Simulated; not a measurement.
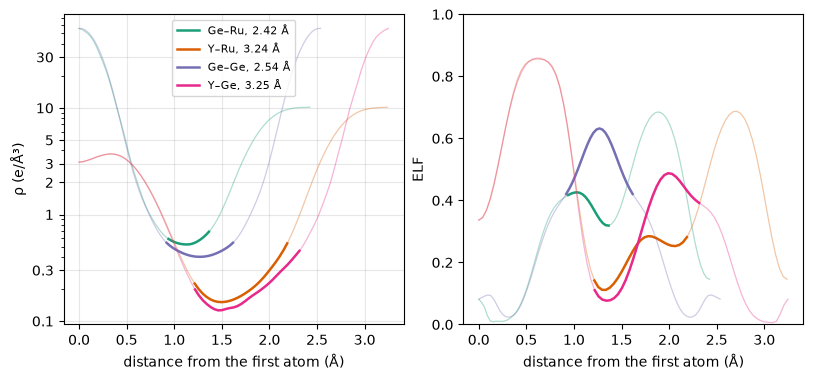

Figure 1: YGe2Ru2. Valence electron density and ELF along straight lines between neighbouring atoms. Thin, pale parts lie inside the atomic spheres.

Space group I4/mmm; started from the ThCr2Si2 prototype; computed pressure about 3 GPa in this cell; computed without spin polarisation.

Level of theory: DFT PBE, scalar-relativistic, plane waves, PAW.

The density is the valence pseudo-density of a PAW calculation; it isn't the true density close to the nuclei.

> Compare the contacts.

Ge–Ru (2.42 Å): the density is about 0.54 e/Å³ at the midpoint; the ELF is about 0.35 at the midpoint.
Y–Ru (3.24 Å): ρ at the midpoint is about 0.16 e/Å³; the ELF is about 0.25 at the midpoint; no shared electron pair shows on this line.
Ge–Ge (2.54 Å): ρ at the midpoint is about 0.4 e/Å³; the ELF peaks at about 0.65 between the atoms.
Y–Ge (3.25 Å): ρ at the midpoint is about 0.13 e/Å³; the ELF is about 0.20 at the midpoint and 0.10 at its lowest between the atoms: no localised pair shows between them.

Timing: the PBE single point behind this (5 atoms in its input) needed 23 s of wall time on 8 threads of Intel Xeon at 2.5 GHz (Skylake/Cascade Lake), with a peak memory of 1.1 GiB. The host was shared with other jobs. The program was a development build.
